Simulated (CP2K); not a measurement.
**OH (SMILES [OH]): UPBE/TZV2P-MOLOPT-PBE-GTH (core potential)**

What is the vertical electron affinity of OH at UPBE/TZV2P-MOLOPT-PBE-GTH (core potential)? 

Program for the calculation: CP2K 2026.2.

1 further run of the same task is left out (set aside as unsound or not needed).

## Step 1: The molecule

The species is OH (2 atoms), meant as a doublet with charge 0. As SMILES, `[OH]`. The shape is that of a PBE0-D4/def2-TZVP optimisation.

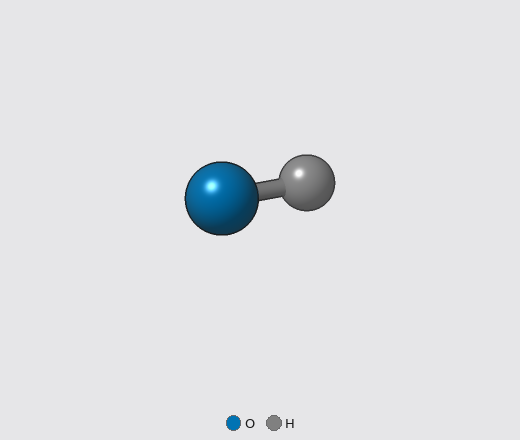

The structure, seen from a chosen angle (oxygen blue, hydrogen grey).

## Step 2: A single-point energy at UPBE/TZV2P-MOLOPT-PBE-GTH (core potential)

The input, qs.inp:

```
&FORCE_EVAL
   METHOD Quickstep
   &DFT
      BASIS_SET_FILE_NAME BASIS_MOLOPT_UZH
      POTENTIAL_FILE_NAME POTENTIAL_UZH
      MULTIPLICITY 2
      UNRESTRICTED_KOHN_SHAM T
      &QS
         METHOD GPW
         EPS_DEFAULT 1.0E-10
      &END
      &MGRID
         CUTOFF 400
         REL_CUTOFF 50
         NGRIDS 4
      &END
      &POISSON
         PERIODIC NONE
         POISSON_SOLVER WAVELET
      &END
      &SCF
         SCF_GUESS ATOMIC
         EPS_SCF 1.0E-06
         MAX_SCF 50
         &OT
            MINIMIZER DIIS
            PRECONDITIONER FULL_ALL
         &END
         &OUTER_SCF
            EPS_SCF 1.0E-06
            MAX_SCF 8
         &END
      &END
      &XC
         &XC_FUNCTIONAL PBE
         &END
      &END
      &PRINT
         &MOMENTS
            PERIODIC F
            REFERENCE COM
            MAX_MOMENT 1
         &END
         &MO_CUBES
            NLUMO 5
            NHOMO -1
            WRITE_CUBE F
         &END
         &HIRSHFELD OFF
         &END
      &END
   &END
   &SUBSYS
      &CELL
         ABC 10.8 10.8 10.8
         PERIODIC NONE
      &END
      &COORD
         SCALED T
         O    0.53850741   0.48767130   0.51986574
         H    0.46149259   0.51232870   0.48013426
      &END
      &KIND O
         BASIS_SET TZV2P-MOLOPT-PBE-GTH-q6
         POTENTIAL GTH-PBE-q6
      &END
      &KIND H
         BASIS_SET TZV2P-MOLOPT-PBE-GTH-q1
         POTENTIAL GTH-PBE-q1
      &END
   &END
&END

&GLOBAL
   PROJECT qs
   RUN_TYPE ENERGY
   PRINT_LEVEL MEDIUM
&END
```

Launch:

```bash
$ OMP_NUM_THREADS=1 cp2k.psmp -i qs.inp -o qs.out
```

The program printed:

```text
CP2K| version string:                                       CP2K version 2026.2
[...]
 GLOBAL| Method name                                                        CP2K
[...]
 GLOBAL| Run type                                                         ENERGY
[...]
 DFT| Spin unrestricted (spin-polarized) Kohn-Sham calculation               UKS
 DFT| Multiplicity                                                             2
[...]
 DFT| Charge                                                                   0
[...]
 FUNCTIONAL| PBE:
 QS| Method:                                                                 GPW
[...]
 QS| Density cutoff [a.u.]:                                                200.0
[...]
 QS| Relative density cutoff [a.u.]:                                        25.0
[...]
                             - Atoms:                                          2
[...]
                             - Spherical basis functions:                     43
[...]
 Number of electrons:                                                          4
[...]
     1 OT DIIS     0.15E+00    3.0     0.13799669       -15.4584966473 -1.55E+01
[...]
    30 OT DIIS     0.15E+00    2.8     0.00000014       -16.5293266888 -1.47E-10
  *** SCF run converged in    30 steps ***
[...]
  Overlap energy of the core charge distribution:               0.00000001979412
  Self energy of the core charge distribution:                -42.94797059739999
  Core Hamiltonian energy:                                     12.20646120921794
  Hartree energy:                                              18.00073263177379
  Exchange-correlation energy:                                 -3.78854995214895
  Total energy:                                               -16.52932668876308
[...]
                     Mulliken Population Analysis
 #  Atom  Element  Kind  Atomic population (alpha,beta) Net charge  Spin moment
       1     O        1         3.583356     2.589927    -0.173283     0.993428
       2     H        2         0.416644     0.410073     0.173283     0.006572
 # Total charge and spin        4.000000     3.000000    -0.000000     1.000000
[...]
  Dipole moment [Debye]
    X= -0.1370417E+01 Y=  0.4386817E+00 Z= -0.7069008E+00  Total=      1.6031822
[...]
 WARNING : did not converge in ot_eigensolver
 number of iterations          299  exceeded maximum
 current gradient / target gradient   2.8889777409004226E-004  /    1.0000000000000001E-005
[...]
 WARNING : did not converge in ot_eigensolver
 number of iterations          299  exceeded maximum
 current gradient / target gradient   2.2331421650928244E-004  /    1.0000000000000001E-005
[...]
 HOMO - LUMO gap [eV] :    1.284943
 ENERGY| Total FORCE_EVAL ( QS ) energy [hartree]            -16.529326688763085
[...]
```

Run time: 3.8 min. Hardware: 1 thread of Arm Neoverse V2, shared host; peak memory 1.2 GiB.

## Step 3: The singlet anion at the same level

The input, mol.inp:

```
&GLOBAL
  PROJECT mol
  RUN_TYPE ENERGY
  PRINT_LEVEL MEDIUM
&END GLOBAL

&FORCE_EVAL
  METHOD Quickstep
  &DFT
    BASIS_SET_FILE_NAME BASIS_MOLOPT_UZH
    POTENTIAL_FILE_NAME POTENTIAL_UZH
    CHARGE -1
    &QS
      METHOD GPW
      EPS_DEFAULT 1.0E-10
    &END QS
    &MGRID
      CUTOFF 400
      REL_CUTOFF 50
      NGRIDS 4
    &END MGRID
    &POISSON
      PERIODIC NONE
      POISSON_SOLVER WAVELET
    &END POISSON
    ! SCF settings
    &SCF
      SCF_GUESS ATOMIC
      EPS_SCF 1.0E-06
      MAX_SCF 80
      ADDED_MOS 3
      &DIAGONALIZATION
        ALGORITHM STANDARD
      &END DIAGONALIZATION
      &MIXING
        METHOD PULAY_MIXING
        ALPHA 0.2
        NBUFFER 4
      &END MIXING
    &END SCF
    ! exchange and correlation
    &XC
      &XC_FUNCTIONAL PBE
      &END XC_FUNCTIONAL
    &END XC
    ! extra output
    &PRINT
      &MOMENTS
        PERIODIC F
        REFERENCE COM
        MAX_MOMENT 1
      &END MOMENTS
      &MO ON
        ENERGIES T
        OCCUPATION_NUMBERS T
        NDIGITS 6
        &EACH
          QS_SCF 0
        &END EACH
        ADD_LAST NUMERIC
      &END MO
      &HIRSHFELD OFF
      &END HIRSHFELD
    &END PRINT
  &END DFT
  ! atoms, cell and kinds
  &SUBSYS
    &CELL
      ABC 10.8 10.8 10.8
      PERIODIC NONE
    &END CELL
    &COORD
      O      0.415880    -0.133150     0.214550
      H     -0.415880     0.133150    -0.214550
    &END COORD
    &TOPOLOGY
      &CENTER_COORDINATES
      &END CENTER_COORDINATES
    &END TOPOLOGY
    &KIND O
      BASIS_SET TZV2P-MOLOPT-PBE-GTH-q6
      POTENTIAL GTH-PBE-q6
    &END KIND
    &KIND H
      BASIS_SET TZV2P-MOLOPT-PBE-GTH-q1
      POTENTIAL GTH-PBE-q1
    &END KIND
  &END SUBSYS
&END FORCE_EVAL
```

Launch:

```bash
$ OMP_NUM_THREADS=1 cp2k.psmp mol.inp > mol.out
```

The program printed:

```text
CP2K| version string:                                       CP2K version 2026.2
[...]
 GLOBAL| Method name                                                        CP2K
[...]
 GLOBAL| Run type                                                         ENERGY
[...]
 DFT| Spin restricted Kohn-Sham (RKS) calculation                            RKS
 DFT| Multiplicity                                                             1
[...]
 DFT| Charge                                                                  -1
[...]
 FUNCTIONAL| PBE:
 QS| Method:                                                                 GPW
[...]
 QS| Density cutoff [a.u.]:                                                200.0
[...]
 QS| Relative density cutoff [a.u.]:                                        25.0
[...]
                             - Atoms:                                          2
[...]
                             - Spherical basis functions:                     43
[...]
 Number of electrons:                                                          8
[...]
     1 NoMix/Diag. 0.20E+00    2.1     0.82006969       -16.6560915506 -1.67E+01
[...]
    17 Pulay/Diag. 0.20E+00    1.9     0.00000086       -16.5791782674 -1.11E-05
  *** SCF run converged in    17 steps ***
[...]
  Overlap energy of the core charge distribution:               0.00000001979414
  Self energy of the core charge distribution:                -42.94797059739999
  Core Hamiltonian energy:                                     12.42354686477663
  Hartree energy:                                              18.00718359298545
  Exchange-correlation energy:                                 -4.06193814759558
  Total energy:                                               -16.57917826743935
[...]
                     Mulliken Population Analysis
 #  Atom  Element  Kind  Atomic population                           Net charge
       1     O        1          7.020157                             -1.020157
       2     H        2          0.979843                              0.020157
 # Total charge                              8.000000                 -1.000000
[...]
  Dipole moment [Debye]
    X= -0.7443349E+00 Y=  0.2384645E+00 Z= -0.3841963E+00  Total=      0.8709228
 ENERGY| Total FORCE_EVAL ( QS ) energy [hartree]            -16.579178267439346
[...]
```

It took 35 s on 1 thread of Arm Neoverse V2, shared host; peak memory 1.3 GiB.

## Step 4: Outcome

Level: UPBE/TZV2P-MOLOPT-PBE-GTH (core potential).

| quantity | value |
| --- | --- |
| doublet OH: total energy | -16.52933 Eh |
| doublet OH: dipole moment | 1.60 D |
| doublet OH: HOMO energy (highest over α and β) | -7.31 eV |
| doublet OH: LUMO energy (lowest over α and β) | -6.03 eV |
| doublet OH: ⟨S²⟩ | 0.752 |
| singlet anion: total energy | -16.57918 Eh |
| singlet anion: HOMO energy | 3.38 eV |
| singlet anion: LUMO energy | 8.21 eV |
| singlet anion: HOMO–LUMO gap (to an unbound level, set by the basis) | 4.83 eV |
| vertical electron affinity (to the singlet anion) | 1.357 eV |

In words: At fixed nuclei the extra electron is bound by 1.36 eV (31 kcal/mol). The basis has no diffuse functions, so the error can be as large as this value. The HOMO (singlet anion) lies at positive energy, 3.38 eV, as semi-local functionals often give for anions; only total energies tell whether the electron is bound.
